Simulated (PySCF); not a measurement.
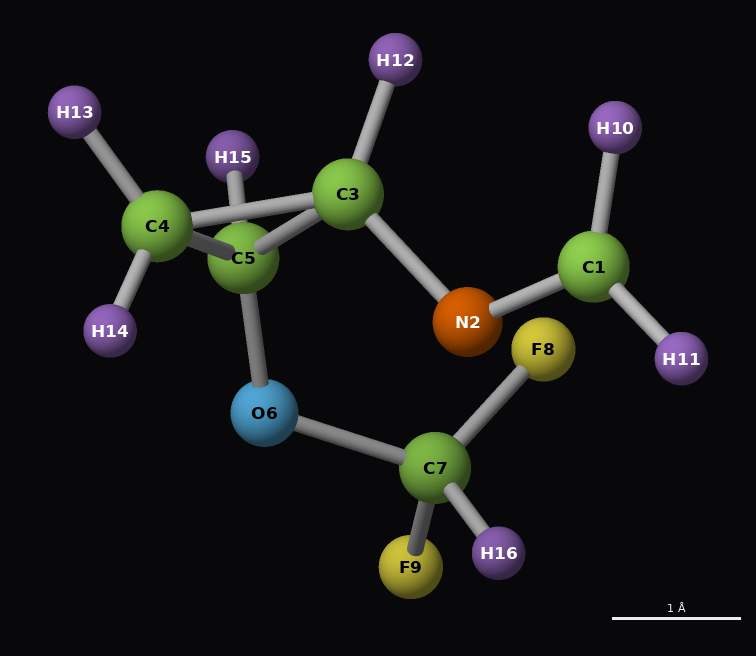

Numbered structure. Geometry: a frame of a GFN2-xTB molecular-dynamics simulation, not a minimum.

Describe the coordination of atom 6.

Answer. O6 has 2 neighbours (C5 at 1.37, C7 at 1.46 Å); the arrangement is bent.

Describe the coordination of atom 2.

Answer. N2 has 2 neighbours (C1 at 1.27, C3 at 1.43 Å); the arrangement is bent.

What is the geometry at C1?

Answer. C1 has 3 neighbours (N2 at 1.27, H10 at 1.10, H11 at 1.12 Å); the arrangement is trigonal planar.

Describe the coordination of atom 7.

Answer. C7 has 4 neighbours (O6 at 1.46, F8 at 1.34, F9 at 1.36, H16 at 1.10 Å); the arrangement is tetrahedral.

Which bond is the longest?

Answer. C3–C5, 1.605 Å.

What is the dihedral angle C5–O6–C7–F8?

Answer. 37° in size, that is gauche.

Cost: the PBE0/pcSseg-1 NMR shielding run behind this (16 atoms in its input) took 79 s of wall time on one thread (processor not recorded).
